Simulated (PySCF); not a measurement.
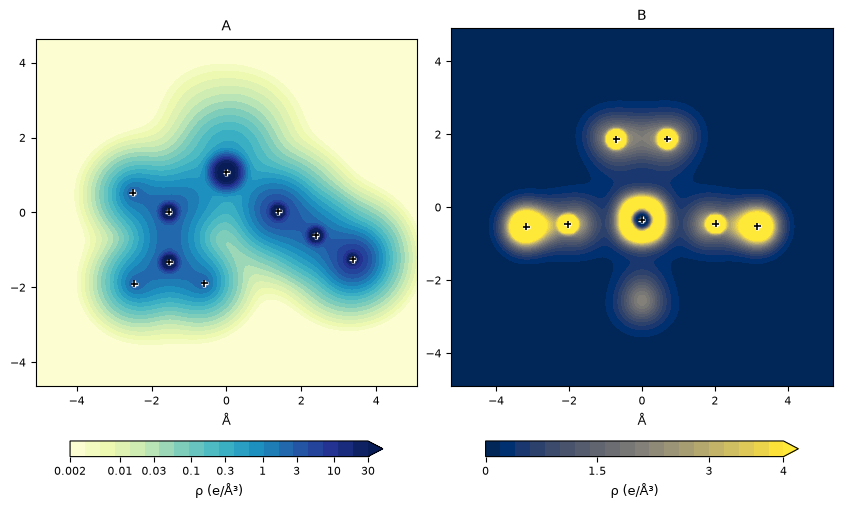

The total electron density of 2 systems, each on a plane through atoms (crosses mark nuclei in the plane).

These are results of B3LYP/def2-SVPD, SCF density, gas phase (PySCF 2.14.0), not measurements.

System 1: C7H9NOSi (Si(vinyl)3(NCO)), the plane of atoms Si1, C7 and H9. Geometry: PBE0-D3(BJ)/def2-SVP.

```yaml
atoms:
  - { symbol: Si, position_ang: [0.1483, 0.2547, 0.0940] }
  - { symbol: C, position_ang: [-0.1222, 0.4376, 1.9320] }
  - { symbol: C, position_ang: [-0.8185, -0.4211, 2.6836] }
  - { symbol: H, position_ang: [0.3230, 1.3135, 2.4245] }
  - { symbol: H, position_ang: [-1.2883, -1.3125, 2.2532] }
  - { symbol: H, position_ang: [-0.9547, -0.2768, 3.7611] }
  - { symbol: C, position_ang: [1.9614, 0.0302, -0.2834] }
  - { symbol: C, position_ang: [2.4812, -1.0498, -0.8757] }
  - { symbol: H, position_ang: [2.6427, 0.8448, -0.0013] }
  - { symbol: H, position_ang: [1.8531, -1.8936, -1.1824] }
  - { symbol: H, position_ang: [3.5532, -1.1429, -1.0831] }
  - { symbol: C, position_ang: [-0.5234, 1.7476, -0.8011] }
  - { symbol: C, position_ang: [-1.4476, 1.6973, -1.7655] }
  - { symbol: H, position_ang: [-0.1302, 2.7324, -0.5127] }
  - { symbol: H, position_ang: [-1.8819, 0.7480, -2.0987] }
  - { symbol: H, position_ang: [-1.8149, 2.5994, -2.2670] }
  - { symbol: N, position_ang: [-0.6976, -1.1513, -0.4551] }
  - { symbol: C, position_ang: [-1.3555, -2.1115, -0.7305] }
  - { symbol: O, position_ang: [-1.9911, -3.0526, -1.0075] }
```

System 2: C9H12MoO3 (mer-Mo(C2H4)3(CO)3), the plane of atoms C3, Mo1 and C22. Geometry: PBE0-D3(BJ)/def2-SVP; core potentials replace the inner electrons of Mo.

```xyz
25

Mo   -0.3170    0.0612   -0.0321
C    -0.2100    0.2988    2.2751
C    -0.4506   -1.0557    1.9985
H     0.7821    0.6173    2.6057
H    -1.0257    0.9334    2.6323
H    -1.4522   -1.4694    2.1439
H     0.3567   -1.7837    2.1137
C     0.1933    0.4180   -2.2099
C    -1.1913    0.6495   -2.0867
H     0.8653    1.2732   -2.3327
H     0.5375   -0.4979   -2.7003
H    -1.9054   -0.0915   -2.4584
H    -1.5771    1.6735   -2.0924
C     1.8558   -1.0436   -0.0946
C     2.1003    0.2805    0.1880
H     1.8632   -1.7906    0.7018
H     1.9673   -1.4255   -1.1109
H     2.4112    0.9695   -0.5994
H     2.3055    0.5992    1.2121
C    -2.2595    0.3739    0.1933
O    -3.3861    0.5534    0.3325
C    -0.0030    2.0491    0.2577
O     0.1598    3.1711    0.4206
C    -0.7367   -1.8612   -0.5481
O    -0.9934   -2.9388   -0.8391
```

> Match each panel to its system.

Panel A is system 1, C7H9NOSi: the plane holds Si, C, H, N and O. C–O (1.17 Å): ρ is about 3.6 e/Å³ halfway. Panel B is system 2, C9H12MoO3: the plane holds Mo, C and O. C–O (1.15 Å): ρ is about 3.9 e/Å³ halfway.

Cost: of two timed runs behind this (TDDFT B3LYP/def2-SVPD; inputs of 19 to 25 atoms), the shorter needed 2.1 min of wall time and the longer 3.4 min, on 2 threads of AMD EPYC 9R45. The hosts were shared with other jobs, which can slow a run.
